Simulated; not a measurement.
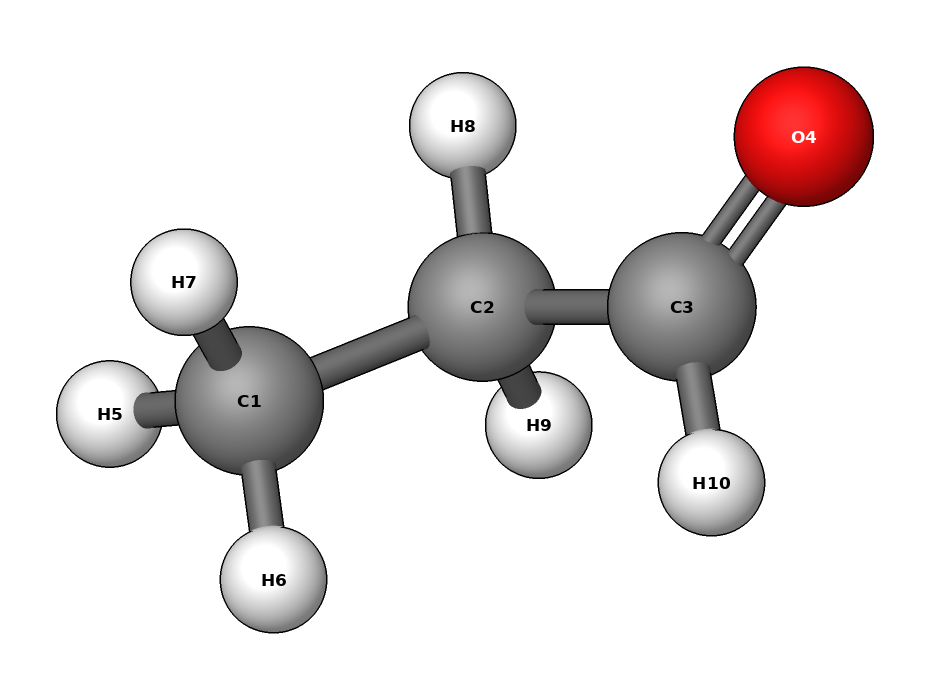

The questions are on Mulliken charges. The computed structure is the end point of a PBE0-D4/def2-TZVP optimisation. Properties computed with RKS r2SCAN-D4/def2-TZVPP.

**Which atom carries the highest charge (most positive or least negative)?**

C3 (0.16 e).

**And the lowest?**

O4 (−0.29 e).

Give the Mulliken charges atom by atom.

| atom | value (e) |
| --- | --- |
| C1 | −0.14 |
| C2 | 0.05 |
| C3 | 0.16 |
| O4 | −0.29 |
| H5 | 0.05 |
| H6 | 0.04 |
| H7 | 0.06 |
| H8 | 0.04 |
| H9 | 0.03 |
| H10 | 0.01 |

Mulliken values depend strongly on the basis set and can even reverse the polarity of a bond.

Cost: the r2SCAN-D4/def2-TZVPP single point behind this (10 atoms in its input) took 2.2 s on 4 threads of Arm Neoverse V2. The host was shared, and the program was a development build.
